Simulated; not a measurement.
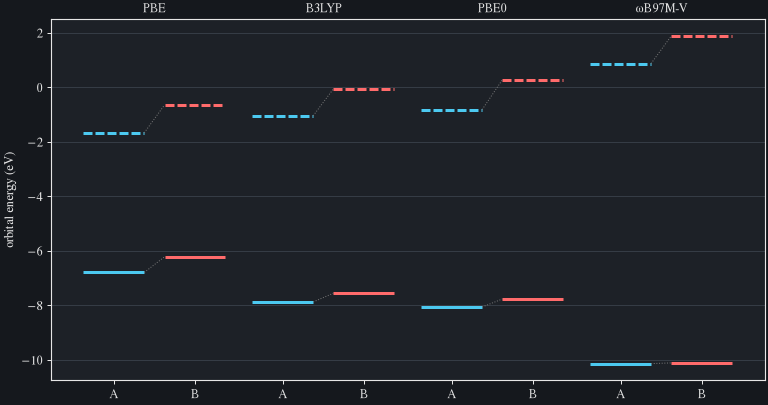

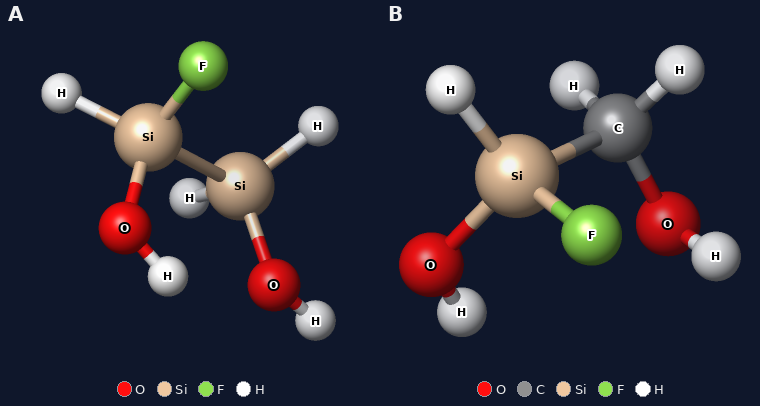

One change: A, Si₂H₅O₂F (SMILES O[SiH2][Si@@H](O)F), becomes B, CH₅FO₂Si (SMILES OC[Si@@H](O)F). SiH₃O (bound through Si) on Si is replaced by CH₃O (bound through C). HOMO (solid) and LUMO (dashed) computed in def2-TZVPP at PBE0-D4/def2-TZVP geometries, both minima by their frequencies, gas phase. Empty levels above zero depend strongly on the basis.

What does the change do to HOMO and LUMO?

PBE: the HOMO rises by 0.57 eV, the LUMO rises by 1.02 eV, and the separation goes from 5.12 to 5.57 eV. B3LYP: the HOMO rises by 0.32 eV, the LUMO rises by 0.99 eV, and the separation goes from 6.83 to 7.50 eV. PBE0: the HOMO rises by 0.29 eV, the LUMO rises by 1.10 eV, and the separation goes from 7.24 to 8.05 eV. ωB97M-V: the HOMO rises by 0.03 eV, the LUMO rises by 1.02 eV, and the separation goes from 11.01 to 12.00 eV.

Do the functionals agree on the effect?

They agree on the direction for both levels; the HOMO shift lies between 0.03 and 0.57 eV and the LUMO shift between 0.99 and 1.10 eV, while the separations themselves differ by up to 6.4 eV between functionals.

Caveats: one conformer of each flexible molecule.
